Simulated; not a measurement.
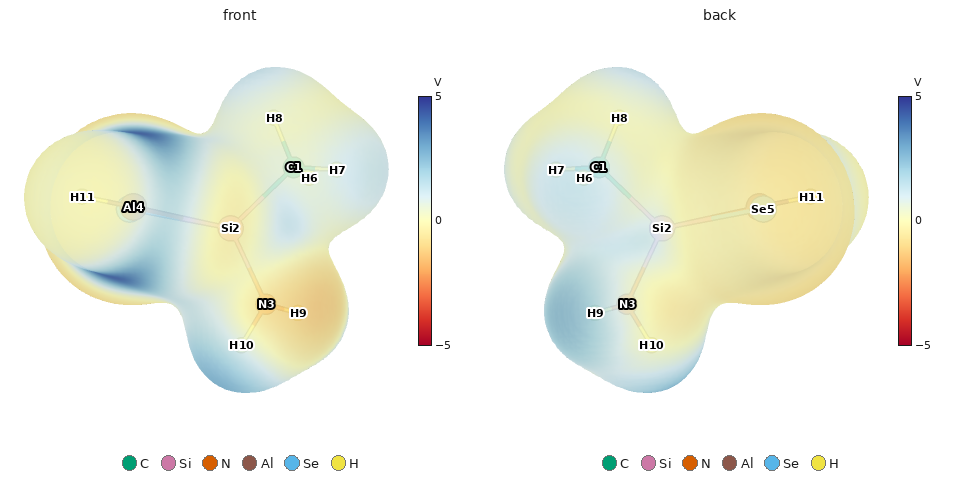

Figure. CH6AlNSeSi. The electrostatic potential painted on the density surface at 0.004 e/bohr³, seen from the front and from behind; the colour scale runs from red (negative) to blue (positive).

Geometry: PBE0-D4/def2-TZVP.

All numbers below come from RKS PBE0-D4/def2-TZVPP.

```xyz
11

C    -1.1538    0.5360    1.0748
Si    0.1512   -0.1224   -0.0857
N     1.6549    0.0793    0.7082
Al   -0.1894   -1.4251   -1.9948
Se   -0.1030    0.8576   -2.2474
H    -0.9447    1.5813    1.3220
H    -1.1699   -0.0416    2.0022
H    -2.1399    0.4906    0.6119
H     1.8064    0.8770    1.3066
H     2.5129   -0.2232    0.2777
H    -0.3593   -2.6664   -2.9550
```

### Describe the electrostatic potential map.

The most negative region (about −1.2 V) lies over N3, the most positive (about +4.1 V) over Al4. N3 is a likely acceptor of a hydrogen bond.

Time and hardware: the PBE0-D4/def2-TZVPP single point behind this (11 atoms in its input) needed 19 s of wall time on 4 threads of Intel Xeon at 2.5 GHz. The host was shared, and the program was a development build.
